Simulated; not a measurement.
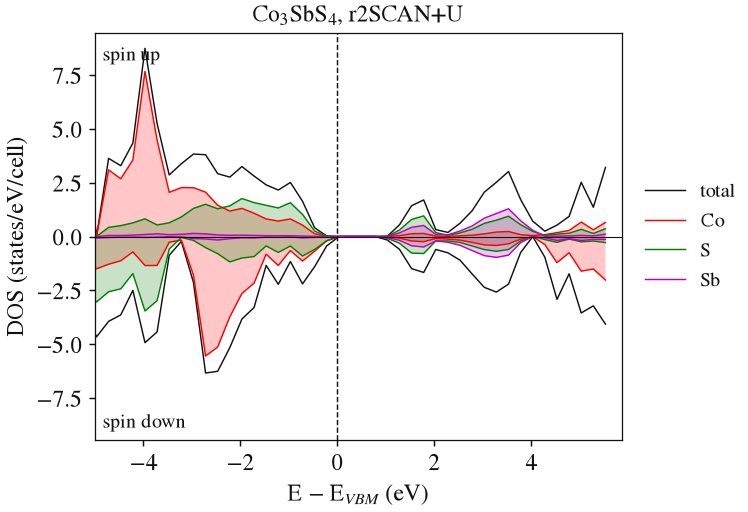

Density of states. Energies are counted from the top of the valence band. The partial curves are projected on Löwdin-orthogonalised atomic shells; they sum to less than the total at higher energies, where shells without a projector contribute. Spin-down states are drawn negative.

System: Co₃SbS₄, space group I-42m, 8 atoms in the cell.

Method: DFT with r2SCAN, PAW plane waves, Ueff = 6.59 eV on Co d, spin-polarised, 5×5×5 k mesh.

**Is there a gap at the Fermi level, and how wide?**

There is a gap; over the k points computed it is 0.87 eV.

**What is the character of the states on either side of the gap?**

By projected weight, the top eV of the valence band is S (55 %) and Co (45 %); the bottom eV of the conduction band is S (55 %) and Sb (30 %).

Gaps of Fe, Co and Ni magnets come out somewhat low on these PAW datasets. The run kept no symmetry, so the electronic state (orbital or magnetic order) can be less symmetric than the lattice. The structure was built from a prototype or by substitution, so it need not be a known phase. The cell is at 16 GPa in this functional. Spin-orbit coupling is left out, which matters for Sb.

Cost: the run behind this (8 atoms in its input) needed 6.5 min (wall time) on one thread (processor not recorded). The program was a development build.
